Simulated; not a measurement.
**Ti: single-point calculation**

Ti (C2/m, 2 atoms in the cell), set up with DFT, PBEsol, all-electron LAPW.

The structure was built on a prototype by a generator; it need not be a known phase.

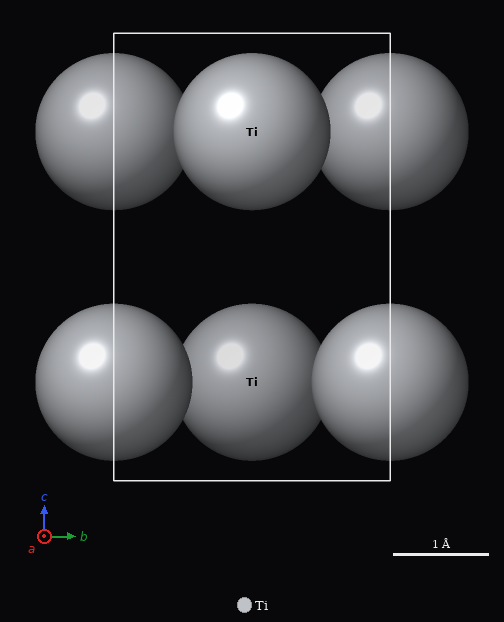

The structure (spheres-only view of the cell 2 times as large as that of the calculation, set on its symmetry axes, along the a axis). An atom can appear more than once, as a periodic image.

Input:
```yaml
crystal:
  lattice:
    - [2.9162152113, 0.0, 0.0]
    - [-1.4581076057, 2.5255164559, 0.0]
    - [0.0, 0.0, 4.7242686424]
  atoms:
    - { symbol: Ti, position: [0.2933333333, 0.6466666667, 0.22] }
    - { symbol: Ti, position: [0.7066666667, 0.3533333333, 0.78] }
kpoints:
  mp_grid: { grid: [12, 12, 7] }
scf:
  occupations: { method: fermi_dirac, width: 0.05 }
  convergence: { dr2_threshold: -1.0e-06 }
  max_iter: 100
hamiltonian:
  xc: pbesol
  pseudopotentials: { kind: all_electron, lapw: { basis_error: 0.001 } }
output:
  forces: true
  stress: true
  eigenvalues: true
  populations: true
```

Run on 1 thread of Intel Xeon (Granite Rapids), 32 GiB of memory available, shared host.

Launch command:
```bash
dft run input.yaml --threads 1 --pin off --max-ram 2048MiB --backend cpu --events-out ev --progress --plain --runs-dir out
```

What the program printed:
```
Error: invalid value for `scf.convergence.dr2_threshold`: must be finite and > 0; got -0.000001 eV
```

Outcome:

| quantity | value |
| --- | --- |
| outcome | refused by the program |
| space group (tolerance 0.01 Å) | C2/m (12) |

Diagnosis:

The input was spoiled on purpose: a threshold that can't be met (`scf.convergence.dr2_threshold`). The program refused the input: “invalid value for `scf.convergence.dr2_threshold`: must be finite and > 0; got -0.000001 eV”

The run behind this (2 atoms in its input) lasted 0.02 s of wall time on one thread of Intel Xeon 6975P-C (Granite Rapids). The machine was shared, so the time is rough. The program was a development build.
